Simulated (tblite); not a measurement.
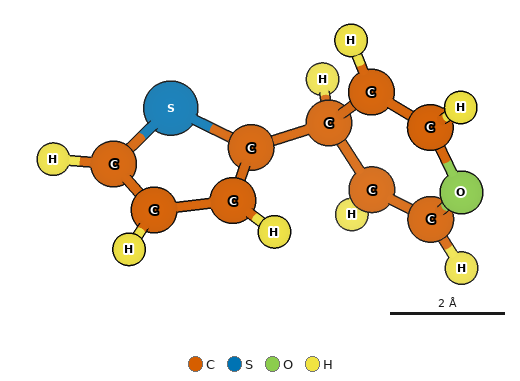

Figure 1. The structure (ball-and-stick view, seen at a tilt).

Frequency calculation of C9H8OS

System: C9H8OS, SMILES C1=CC(c2cccs2)C=CO1.
Method: GFN2-xTB harmonic vibrations, gas phase (tblite 0.8.0).

It belongs to a series of runs on one base structure; here: H on C replaced by 2-thienyl.

The input
```
{"job": {"kind": "ir", "xc": "GFN2-xTB", "basis": "xTB"}, "charge": 0, "multiplicity": 1}
C     -2.281807     1.102482     0.453884
C     -1.352736     0.475147     1.159178
C     -0.615088    -0.729162     0.629756
C      0.824219    -0.374075     0.376570
C      1.307800     0.582057    -0.462146
C      2.719020     0.653754    -0.464408
C      3.288443    -0.247874     0.373290
S      2.111766    -1.205424     1.182909
C     -1.267524    -1.162906    -0.659107
C     -2.202226    -0.440405    -1.257815
O     -2.725558     0.721074    -0.776038
H     -2.803007     1.983511     0.797603
H     -1.072836     0.842338     2.132455
H     -0.639653    -1.545761     1.364086
H      0.676166     1.215079    -1.059909
H      3.280555     1.347582    -1.064426
H      4.328621    -0.415682     0.570406
H     -0.921253    -2.078146    -1.109363
H     -2.664708    -0.714338    -2.194388
```

The first line tells a small driver script what to run in tblite; the rest is the geometry in Å.

The program's output
```
mode    cm-1     km/mol
  1      11.4      0.34
  2      47.3      1.02
  3     103.1      0.13
  4     181.3      1.87
  5     260.0      2.17
  6     271.3      0.25
  7     400.4      0.08
  8     444.5     18.85
  9     490.5      0.30
 10     536.6      3.73
 11     568.9      0.03
 12     597.0      3.97
 13     600.7      0.25
 14     728.1      2.94
 15     733.6     11.65
 16     741.0     14.20
 17     798.6      0.04
 18     818.1      5.99
 19     840.6     12.50
 20     849.1     14.67
 21     849.9      0.12
 22     877.2      2.30
 23     878.9      0.01
 24     926.3     27.24
 25     940.0     12.45
 26     974.1     78.60
 27    1014.3     16.68
 28    1057.6      5.55
 29    1077.4      1.17
 30    1106.8     31.74
 31    1124.1     17.54
 32    1190.9      5.97
 33    1199.6      1.82
 34    1222.3     56.59
 35    1268.0      0.68
 36    1271.2      9.22
 37    1297.8      2.18
 38    1336.0     53.71
 39    1348.1      7.46
 40    1468.9     19.20
 41    1566.2      0.87
 42    1699.9     55.71
 43    1724.2    100.57
 44    2884.2     40.10
 45    3085.6     13.97
 46    3086.3     15.66
 47    3112.6      4.84
 48    3113.8     51.27
 49    3122.5     15.29
 50    3132.0     24.58
 51    3162.6      9.84
```

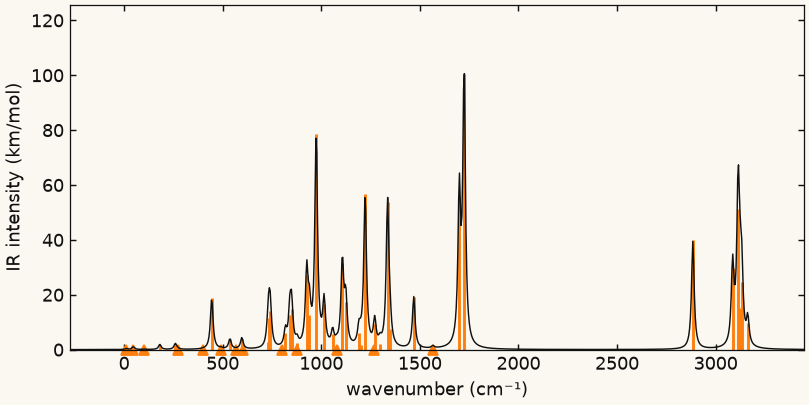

Figure 2. Harmonic infrared spectrum, unscaled: sticks (degenerate modes added up, dark ones marked on the axis) with a Lorentzian envelope of 16 cm⁻¹ full width, scaled to the tallest stick. 51 modes from 11 to 3163 cm⁻¹, none imaginary. The strongest line is at 1724 cm⁻¹ (101 km/mol).

Key numbers

- outcome: converged
- total energy: −832.8669 eV
- zero-point energy: 88.8350 kcal/mol
- hardware: 1 CPU thread, shared host
- peak memory: 0.17 GiB
